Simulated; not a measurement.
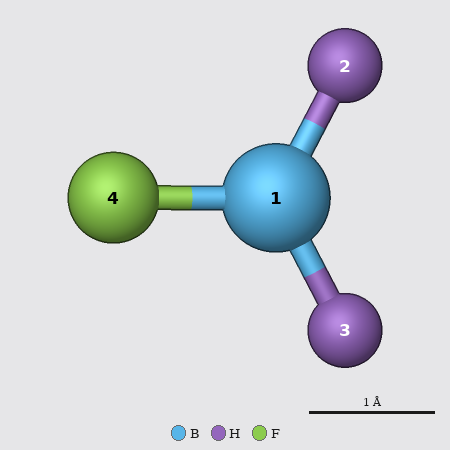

The view is orthographic, and the bar gives the scale. The geometry was computed by an optimisation with PBE0-D4/def2-TZVP.

Reconstruct the coordinates (Å) as seen: x to the right, y up, z towards the viewer, origin at the mean of the atomic positions.

```xyz
4
BFH2
B    0.05   0.00  -0.01
H    0.60   1.06  -0.11
H    0.60  -1.06  -0.09
F   -1.25   0.00   0.20
```

Timing: the PBE0-D4/def2-TZVP relaxation behind this (4 atoms in its input) took 1.7 s (wall time) on 4 threads of Arm Neoverse V2. The host was shared with other jobs. The program was a development build.
